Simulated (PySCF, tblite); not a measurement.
**H15N4O+, an ion with solvent molecules as drawn: NMR shifts, interaction energy and core binding energies**

Aim: the NMR shifts, interaction energy and core binding energies of `[OH3+]` with 4 × `N`.

Programs: tblite 0.8.0 and PySCF 2.14.0. All values are calculated, for the isolated system unless a continuum is named. Atoms count from 0, parts from 1.

## (1) The system as given

20 atoms, charge 1, multiplicity 1; geometry: parts in contact. Parts: 1 = atoms 0–3, `[OH3+]`, charge 1; 2 = atoms 4–7, `N`, charge 0; 3 = atoms 8–11, `N`, charge 0; 4 = atoms 12–15, `N`, charge 0; 5 = atoms 16–19, `N`, charge 0. In the given geometry H3 has moved to N4 of another part (1.05 Å), so values for the parts refer to these atom groups.

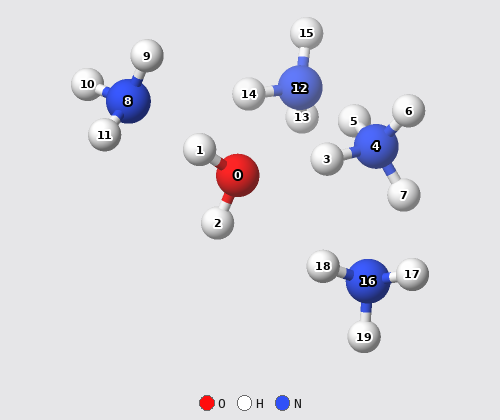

The starting geometry (oxygen red, hydrogen white, nitrogen blue), atoms numbered.

## (2) Search for minima with GFN2-xTB

Job settings and geometry (Å):

```
{"job": {"kind": "dock", "xc": "GFN2-xTB", "basis": "xTB"}, "charge": 1, "multiplicity": 1, "parts": [{"atoms": "0-3", "charge": 1, "multiplicity": 1}, {"atoms": "4-7", "charge": 0, "multiplicity": 1}, {"atoms": "8-11", "charge": 0, "multiplicity": 1}, {"atoms": "12-15", "charge": 0, "multiplicity": 1}, {"atoms": "16-19", "charge": 0, "multiplicity": 1}]}
O     -0.243698     0.014410    -0.082496
H     -0.731043    -0.849305    -0.123835
H     -0.867908     0.665710     0.241688
H      1.191264     0.514133    -0.746720
N      2.182408     0.861799    -0.786215
H      2.539563     0.624058     0.226834
H      2.722720     0.380306    -1.499639
H      2.138545     1.856220    -1.007942
N     -1.517182    -2.363680     0.040232
H     -1.045575    -3.086813    -0.491406
H     -1.620633    -2.709741     0.988395
H     -2.451089    -2.267145    -0.342892
N      2.592503     0.068475     1.666525
H      2.710342     0.826395     2.327587
H      1.683279    -0.353163     1.832855
H      3.299277    -0.629003     1.866798
N      0.068683     2.292860    -2.250688
H      0.450369     2.309779    -3.190046
H     -0.617084     1.544453    -2.241354
H     -0.443233     3.163589    -2.143841
```

With the program's defaults for keys left out, this is: GFN2-xTB search for minima from random contacts, gas phase.

Run with:

```console
$ OMP_NUM_THREADS=1 python cluster_run.py task.json out
```

This one command runs all jobs of the session in turn.

The log of the run:

```text
step      E/eV     max force
  0    -624.50139    0.135
  1    -624.50266    0.127
  2    -624.51224    0.160
  3    -624.51401    0.171
  4    -624.52077    0.190
  5    -624.52461    0.145
  6    -624.52742    0.094
  7    -624.52856    0.089
  8    -624.52996    0.102
  9    -624.53195    0.138
 10    -624.53456    0.138
 11    -624.53725    0.111
 12    -624.54003    0.129
 13    -624.54321    0.148
 14    -624.54694    0.142
 15    -624.55003    0.122
 16    -624.55204    0.085
 17    -624.55393    0.093
 18    -624.55597    0.125
 19    -624.55836    0.159
 20    -624.56097    0.147
 21    -624.56355    0.113
 22    -624.56615    0.132
 23    -624.56852    0.158
 24    -624.57154    0.141
 25    -624.57439    0.165
 26    -624.57667    0.164
 27    -624.57948    0.130
 28    -624.58394    0.203
 29    -624.59238    0.332
 30    -624.60859    0.494
 31    -624.62840    0.511
 32    -624.66092    0.444
 33    -624.68260    0.337
 34    -624.66195    0.646
 35    -624.69245    0.205
 36    -624.69485    0.152
 37    -624.70107    0.166
 38    -624.71202    0.209
 39    -624.72171    0.231
 40    -624.73424    0.375
 41    -624.74751    0.331
 42    -624.76181    0.224
 43    -624.77112    0.213
 44    -624.77776    0.194
 45    -624.78180    0.160
 46    -624.78591    0.143
 47    -624.79114    0.190
 48    -624.79746    0.220
 49    -624.80477    0.275
 50    -624.81367    0.314
 51    -624.82269    0.356
 52    -624.83671    0.379
 53    -624.85165    0.321
 54    -624.86456    0.255
 55    -624.86879    0.229
 56    -624.87331    0.178
 57    -624.88105    0.161
 58    -624.88396    0.359
 59    -624.89056    0.184
 60    -624.89668    0.157
 61    -624.90180    0.153
 62    -624.90609    0.156
 63    -624.91182    0.142
 64    -624.91533    0.109
 65    -624.91788    0.171
 66    -624.92031    0.129
 67    -624.92300    0.121
 68    -624.92536    0.135
 69    -624.92775    0.161
 70    -624.93136    0.173
 71    -624.93489    0.136
 72    -624.93735    0.126
 73    -624.93868    0.082
 74    -624.93963    0.065
 75    -624.94042    0.080
 76    -624.94107    0.133
 77    -624.94168    0.087
 78    -624.94234    0.042
 79    -624.94283    0.052
 80    -624.94348    0.061
 81    -624.94392    0.065
 82    -624.94427    0.050
 83    -624.94458    0.029
 84    -624.94484    0.028
 85    -624.94501    0.026
 86    -624.94512    0.023
 87    -624.94521    0.022
 88    -624.94530    0.017
 89    -624.94537    0.018
 90    -624.94542    0.022
 91    -624.94547    0.017
 92    -624.94553    0.017
 93    -624.94562    0.018
 94    -624.94572    0.022
 95    -624.94580    0.027
 96    -624.94584    0.018
 97    -624.94587    0.011

distinct minima (kcal/mol above the one taken): 0.00 0.24 -2.95 2.07 4.92
by PBE0-D3(BJ)/def2-SVP single points: 0.00 0.44 2.54 5.81 -
binding energy -108.665 kcal/mol
```

Along the way:

```tsv
step	energy from step 0 (eV)	largest force (eV/Å)
0	0.0000	0.1350
4	-0.0194	0.1906
8	-0.0286	0.1028
12	-0.0386	0.1292
16	-0.0507	0.0853
20	-0.0596	0.1466
24	-0.0702	0.1410
28	-0.0825	0.2027
32	-0.1595	0.4436
36	-0.1935	0.1523
40	-0.2328	0.3748
44	-0.2764	0.1935
48	-0.2961	0.2196
52	-0.3353	0.3787
56	-0.3719	0.1784
60	-0.3953	0.1568
64	-0.4139	0.1083
68	-0.4240	0.1344
72	-0.4360	0.1259
76	-0.4397	0.1323
80	-0.4421	0.0611
84	-0.4434	0.0277
88	-0.4439	0.0175
92	-0.4441	0.0169
96	-0.4444	0.0185
97	-0.4445	0.0110
```

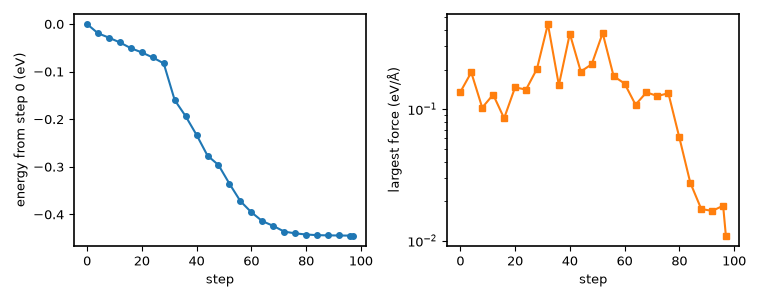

Energy and force, step by step.

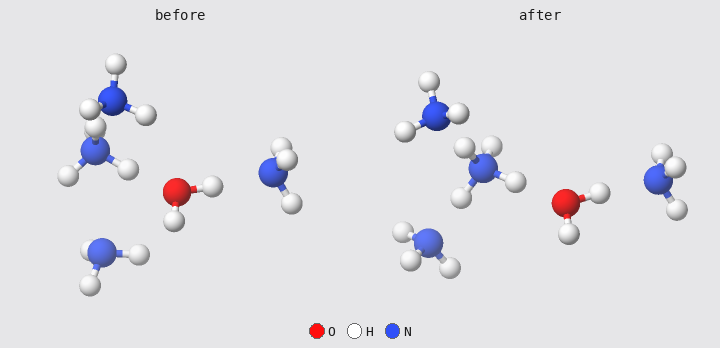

Before and after, at one scale.

Close pairs (by a distance rule), those that changed most:

```tsv
bond	before (Å)	after (Å)	change (Å)
N4–H7	1.020	1.070	+0.050
N4–H5	1.100	1.072	-0.028
H3–N4	1.051	1.047	-0.004
O0–H1	0.993	0.995	+0.002
N12–H13	1.013	1.014	+0.002
N16–H19	1.016	1.014	-0.002
N12–H14	1.016	1.014	-0.001
N12–H15	1.013	1.014	+0.001
```

The start already departs from the parts as drawn, at O0–H3, H3–N4.

Contacts between the parts in the structure taken on (a selection, picked against the atoms' radii; other short pairs can be missing):

```tsv
atoms	distance (Å)	kind (by distance and angle)	angle (°)
H3···N4	1.05	bonding distance	–
H5···N12	1.62	hydrogen bond	179
H7···N16	1.62	hydrogen bond	179
H1···N8	1.70	hydrogen bond	176
```

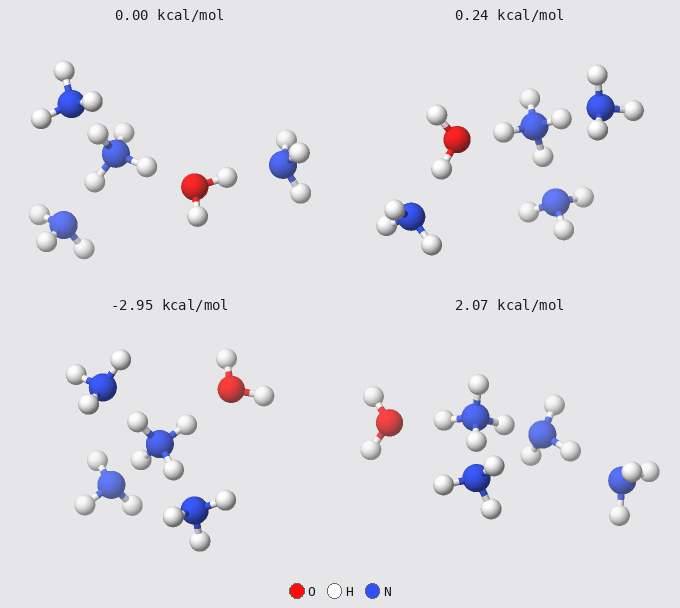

The minima found from 6 starts, with xTB energies counted from the one taken on, which the DFT single points put lowest.

## (3) Optimising the geometry at PBE0-D3(BJ)/def2-SVPD

Job settings and geometry (Å):

```
{"job": {"xc": "PBE0", "basis": "def2-SVPD", "d3": "d3bj", "grid": 2, "kind": "geom", "shake": 0.01}, "charge": 1, "multiplicity": 1, "parts": [{"atoms": "0-3", "charge": 1, "multiplicity": 1}, {"atoms": "4-7", "charge": 0, "multiplicity": 1}, {"atoms": "8-11", "charge": 0, "multiplicity": 1}, {"atoms": "12-15", "charge": 0, "multiplicity": 1}, {"atoms": "16-19", "charge": 0, "multiplicity": 1}]}
O     -0.853006    -0.535124     0.227264
H     -1.229425    -1.436103     0.090341
H     -1.645336     0.031348     0.455046
H      0.573211     0.071492    -0.347609
N      1.449658     0.434229    -0.709842
H      2.098912     0.629054     0.130851
H      1.878764    -0.254722    -1.312394
H      1.292427     1.349698    -1.250146
N     -1.939617    -2.953913    -0.078193
H     -1.365791    -3.607466    -0.616557
H     -2.106558    -3.378093     0.822042
H     -2.829799    -2.898628    -0.558246
N      3.054370     0.893673     1.382996
H      3.264438     1.869494     1.549403
H      2.635801     0.522780     2.236041
H      3.973257     0.421722     1.307965
N      0.999958     2.704168    -2.106244
H      1.757660     2.923774    -2.720782
H      0.167781     2.571258    -2.676795
H      0.818940     3.509411    -1.508182
```

The log of the run:

```text
step   0  E = -302.57540488  max force = 0.034058
step   1  E = -302.58276034  max force = 0.011784
step   2  E = -302.58328595  max force = 0.003528
step   3  E = -302.58337694  max force = 0.002798
step   4  E = -302.58340873  max force = 0.001156
step   5  E = -302.58342236  max force = 0.000508
step   6  E = -302.58343119  max force = 0.000332
optimisation converged
```

It took 2.9 min on 1 thread of Intel Xeon Platinum 8375C at 2.90GHz, shared host; peak memory 0.83 GiB.

Along the way:

```tsv
step	energy from step 0 (eV)	largest force component (eV/Å)
0	0.0000	1.7513
1	-0.2002	0.6060
2	-0.2145	0.1814
3	-0.2169	0.1439
4	-0.2178	0.0594
5	-0.2182	0.0261
6	-0.2184	0.0171
```

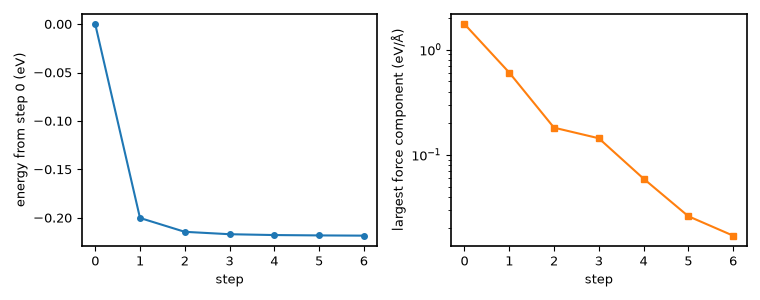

Energy and force, step by step.

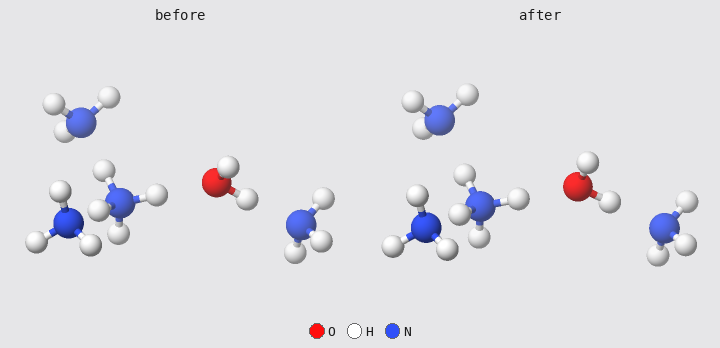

The geometry before (left) and after (right).

Close pairs (by a distance rule), those that changed most:

```tsv
bond	before (Å)	after (Å)	change (Å)
O0–H2	1.000	0.960	-0.040
H3–N4	1.015	1.054	+0.039
N4–H5	1.080	1.059	-0.021
N16–H17	1.000	1.018	+0.018
N12–H15	1.036	1.019	-0.017
O0–H1	0.986	1.003	+0.017
N4–H7	1.075	1.059	-0.016
N8–H10	1.009	1.018	+0.009
```

The next job starts from the end point, and lists it.

```tsv
at the end point	value
point group (found at 0.08 Å tolerance)	C1
rotational constants (GHz, main isotopes)	2.213, 0.905, 0.685
```

Contacts at the end point (a selection, picked against the atoms' radii; other short pairs can be missing):

```tsv
atoms	distance (Å)	kind (by distance and angle)	angle (°)
H3···N4	1.05	bonding distance	–
H1···N8	1.72	hydrogen bond	180
H5···N12	1.80	hydrogen bond	178
H7···N16	1.80	hydrogen bond	178
```

Against the parts relaxed at this level the binding energy is -123.9 kcal/mol, without counterpoise. A hydrogen has moved between the parts, so this holds the energy of that transfer.

## (4) NMR shieldings: PBE0/pcSseg-1

Job settings and geometry (Å):

```
{"job": {"kind": "nmr", "xc": "PBE0", "basis": "pcSseg-1"}, "charge": 1, "multiplicity": 1, "parts": [{"atoms": "0-3", "charge": 1, "multiplicity": 1}, {"atoms": "4-7", "charge": 0, "multiplicity": 1}, {"atoms": "8-11", "charge": 0, "multiplicity": 1}, {"atoms": "12-15", "charge": 0, "multiplicity": 1}, {"atoms": "16-19", "charge": 0, "multiplicity": 1}]}
O     -0.911069    -0.534972     0.163260
H     -1.312822    -1.448886     0.068249
H     -1.545930     0.001712     0.644184
H      0.536581     0.036408    -0.391545
N      1.460604     0.405828    -0.738512
H      2.106337     0.584666     0.081394
H      1.884312    -0.290384    -1.349596
H      1.304409     1.296354    -1.289268
N     -2.003488    -3.015373    -0.092908
H     -1.415616    -3.657594    -0.620011
H     -2.167367    -3.451956     0.812040
H     -2.902340    -2.990782    -0.570214
N      3.159599     0.882215     1.509658
H      3.346262     1.869925     1.672858
H      2.726430     0.530457     2.361838
H      4.069778     0.429335     1.446787
N      0.979020     2.805238    -2.214432
H      1.734255     3.071279    -2.843843
H      0.146797     2.710338    -2.794096
H      0.814379     3.610093    -1.612641
```

With the program's defaults for keys left out, this is: GIAO PBE0/pcSseg-1 NMR shielding, non-relativistic, gas phase.

The log of the run:

```text
coarse grid: 14640 points
cycle   1  E = -302.6007188985  dE = -1.052e-01  |g| = 7.915e-01  |ddm| = 3.174e+00
cycle   2  E = -302.5231499772  dE =  7.757e-02  |g| = 1.031e+00  |ddm| = 1.086e+00
cycle   3  E = -302.7159859644  dE = -1.928e-01  |g| = 6.586e-02  |ddm| = 6.506e-01
cycle   4  E = -302.7165654163  dE = -5.795e-04  |g| = 3.363e-02  |ddm| = 5.282e-02
cycle   5  E = -302.7167800389  dE = -2.146e-04  |g| = 4.153e-03  |ddm| = 1.975e-02
cycle   6  E = -302.7167830106  dE = -2.972e-06  |g| = 1.572e-03  |ddm| = 3.288e-03
final grid: 135760 points
cycle   7  E = -302.7335500291  dE = -4.727e-05  |g| = 1.241e-02  |ddm| = 1.813e-02
cycle   8  E = -302.7335285119  dE =  2.152e-05  |g| = 1.643e-02  |ddm| = 1.631e-02
cycle   9  E = -302.7335803345  dE = -5.182e-05  |g| = 8.711e-04  |ddm| = 9.224e-03
cycle  10  E = -302.7335804628  dE = -1.283e-07  |g| = 1.901e-04  |ddm| = 5.594e-04
cycle  11  E = -302.7335804688  dE = -6.037e-09  |g| = 3.477e-05  |ddm| = 1.187e-04
cycle  12  E = -302.7335804690  dE = -2.062e-10  |g| = 1.480e-05  |ddm| = 2.776e-05
converged SCF energy = -302.7335804690

GIAO shielding tensors (ppm)
atom      isotropic    diamagn.    paramagn.     s11        s22        s33       span
  0 O      307.620     391.375     -83.755    255.345    314.667    352.849     97.504
  1 H       21.199      27.470      -6.271      6.787      8.189     48.621     41.834
  2 H       30.411      33.840      -3.430     22.990     25.610     42.632     19.642
  3 H       20.953      29.261      -8.308      9.253      9.846     43.759     34.506
  4 N      214.157     321.381    -107.224    206.360    215.510    220.599     14.240
  5 H       20.277      25.883      -5.605      8.551      9.487     42.794     34.243
  6 H       29.401      31.242      -1.840     24.834     25.460     37.910     13.076
  7 H       20.298      25.764      -5.466      8.565      9.469     42.860     34.296
  8 N      248.968     314.255     -65.286    233.244    256.550    257.111     23.867
  9 H       30.462      29.504       0.959     24.893     25.958     40.535     15.641
 10 H       30.407      28.442       1.965     24.827     25.573     40.821     15.994
 11 H       30.401      28.201       2.200     24.823     25.523     40.856     16.033
 12 N      247.624     313.717     -66.093    233.708    253.757    255.406     21.698
 13 H       30.429      28.149       2.280     24.873     25.777     40.637     15.764
 14 H       30.367      30.347       0.020     24.717     25.961     40.423     15.706
 15 H       30.358      27.274       3.084     24.952     25.238     40.884     15.932
 16 N      247.682     313.594     -65.912    233.730    253.966    255.350     21.620
 17 H       30.370      26.624       3.746     24.907     25.301     40.902     15.995
 18 H       30.373      29.550       0.823     24.724     25.852     40.543     15.819
 19 H       30.419      29.144       1.275     25.003     25.802     40.453     15.450

== part 1 alone, relaxed ==
coarse grid: 2952 points
cycle   1  E = -76.5775769748  dE =  3.703e-01  |g| = 3.164e-01  |ddm| = 1.391e+00
cycle   2  E = -76.5802889776  dE = -2.712e-03  |g| = 3.031e-01  |ddm| = 2.794e-01
cycle   3  E = -76.5943814251  dE = -1.409e-02  |g| = 4.909e-02  |ddm| = 1.364e-01
cycle   4  E = -76.5947646449  dE = -3.832e-04  |g| = 3.707e-03  |ddm| = 1.994e-02
cycle   5  E = -76.5947666271  dE = -1.982e-06  |g| = 2.252e-04  |ddm| = 1.589e-03
final grid: 27328 points
cycle   6  E = -76.6075914343  dE = -9.594e-06  |g| = 1.399e-03  |ddm| = 5.588e-03
cycle   7  E = -76.6075913564  dE =  7.795e-08  |g| = 1.503e-03  |ddm| = 1.077e-03
cycle   8  E = -76.6075917052  dE = -3.488e-07  |g| = 1.350e-04  |ddm| = 6.320e-04
cycle   9  E = -76.6075917081  dE = -2.917e-09  |g| = 1.111e-05  |ddm| = 5.415e-05
cycle  10  E = -76.6075917081  dE = -2.196e-11  |g| = 1.318e-06  |ddm| = 6.369e-06
converged SCF energy = -76.6075917081

GIAO shielding tensors (ppm)
atom      isotropic    diamagn.    paramagn.     s11        s22        s33       span
  0 O      299.664     380.719     -81.055    266.198    316.396    316.398     50.200
  1 H       23.854      24.650      -0.796     16.719     17.388     37.454     20.735
  2 H       23.854      24.650      -0.796     16.719     17.388     37.454     20.735
  3 H       23.854      24.650      -0.796     16.719     17.388     37.454     20.735

== part 2 alone, relaxed ==
coarse grid: 2928 points
cycle   1  E = -56.4479134344  dE = -8.799e-02  |g| = 3.692e-01  |ddm| = 1.416e+00
cycle   2  E = -56.4341745901  dE =  1.374e-02  |g| = 4.560e-01  |ddm| = 4.923e-01
cycle   3  E = -56.4773336937  dE = -4.316e-02  |g| = 1.822e-02  |ddm| = 2.710e-01
cycle   4  E = -56.4773938735  dE = -6.018e-05  |g| = 2.263e-03  |ddm| = 1.104e-02
cycle   5  E = -56.4773947940  dE = -9.204e-07  |g| = 1.489e-04  |ddm| = 1.346e-03
final grid: 27112 points
cycle   6  E = -56.4793228459  dE = -4.520e-06  |g| = 5.658e-03  |ddm| = 7.656e-03
cycle   7  E = -56.4793188448  dE =  4.001e-06  |g| = 7.268e-03  |ddm| = 7.163e-03
cycle   8  E = -56.4793293476  dE = -1.050e-05  |g| = 6.048e-05  |ddm| = 3.978e-03
cycle   9  E = -56.4793293485  dE = -9.195e-10  |g| = 1.500e-05  |ddm| = 5.063e-05
converged SCF energy = -56.4793293485

GIAO shielding tensors (ppm)
atom      isotropic    diamagn.    paramagn.     s11        s22        s33       span
  0 N      266.591     312.340     -45.748    227.502    286.135    286.137     58.634
  1 H       31.637      30.680       0.957     25.877     26.684     42.349     16.472
  2 H       31.637      30.685       0.952     25.877     26.684     42.349     16.472
  3 H       31.637      30.684       0.953     25.877     26.684     42.349     16.472
```

Wall time 21 s (1 thread of Intel Xeon Platinum 8375C at 2.90GHz, shared host); peak memory 0.76 GiB.

No reference compound was run at this level, so shieldings alone are listed. Each atom is listed at this fixed geometry, with no averaging over motion; a spectrum would average atoms that exchange fast.

```tsv
atoms	σ (ppm)
H5	20.28
H7	20.30
H3	20.95
H1	21.20
H6	29.40
H15	30.36
H14	30.37
H17	30.37
H18	30.37
H11	30.40
H10	30.41
H2	30.41
H19	30.42
H13	30.43
H9	30.46
O0	307.6
N4	214.2
N12	247.6
N16	247.7
N8	249.0
```

The run also stored atomic charges by several schemes (e):

```tsv
atoms	Mulliken	IAO	Hirshfeld	ESP fit
O0	-0.52	-0.72	-0.29	-1.15
N4	-0.30	-0.52	-0.10	-1.23
N8	-0.51	-0.67	-0.21	-0.79
N12	-0.51	-0.69	-0.22	-0.93
N16	-0.51	-0.69	-0.22	-0.88
```

IAO charges:

O0 -0.72; H1 0.33; H2 0.36; H3 0.30; N4 -0.52; H5 0.28; H6 0.30; H7 0.28; N8 -0.67; H9 0.27; H10 0.27; H11 0.27; N12 -0.69; H13 0.27; H14 0.27; H15 0.27; N16 -0.69; H17 0.27; H18 0.27; H19 0.27

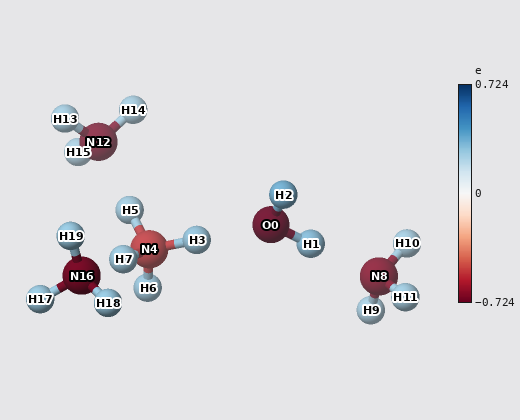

IAO charges, as colours on the atoms.

(Continued in part 2 of 3.)
